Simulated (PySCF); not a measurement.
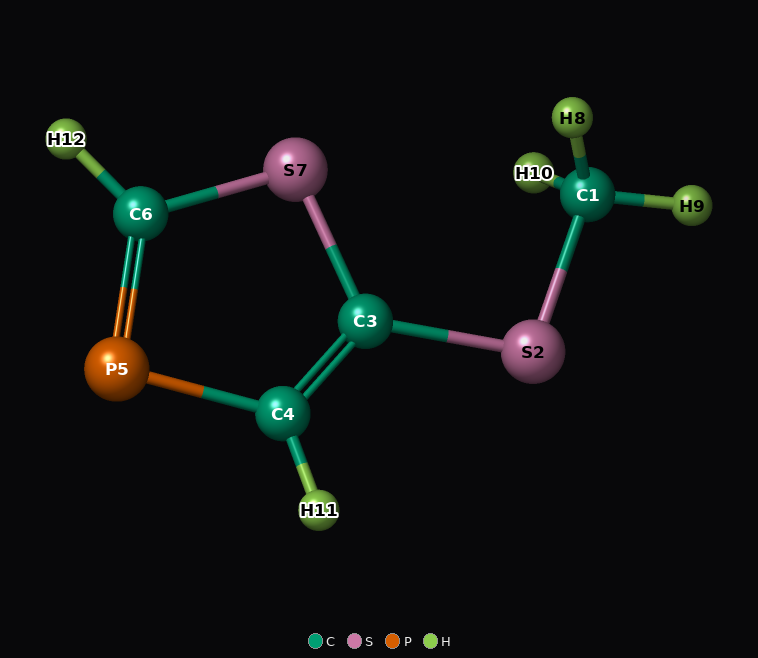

The computed structure is the end point of a GFN2-xTB optimisation. No frequency run is at hand to confirm it as a minimum. Properties computed with B3LYP/pcJ-1 indirect spin-spin coupling, non-relativistic, gas phase (PySCF 2.14.0). Isotopes: 13C, 1H, 31P, 33S.

Give the spin–spin coupling constants of these pairs, with the number of bonds between them: C4/P5, P5/C6, C3/P5, P5/H11, P5/H12, P5/S7, S2/P5.

```json
{"pair": "C4, P5", "bonds apart": "1", "J (Hz)": "−62.5"}
{"pair": "P5, C6", "bonds apart": "1", "J (Hz)": "−66.2"}
{"pair": "C3, P5", "bonds apart": "2", "J (Hz)": "−19.8"}
{"pair": "P5, H11", "bonds apart": "2", "J (Hz)": "47.4"}
{"pair": "P5, H12", "bonds apart": "2", "J (Hz)": "39.2"}
{"pair": "P5, S7", "bonds apart": "2", "J (Hz)": "−7.3"}
{"pair": "S2, P5", "bonds apart": "3", "J (Hz)": "−4.6"}
```

The geometry is semi-empirical. Around P such bond lengths and angles can be off by a tenth of an ångström or more and by several degrees, and values that hang on the shape move with them.

Run time: the B3LYP/pcJ-1 indirect spin-spin coupling run behind this (12 atoms in its input) took 45 s of wall time on one thread of Intel Xeon Platinum 8559C, with a peak memory of 1 GiB. The host was shared, so the time is rough.
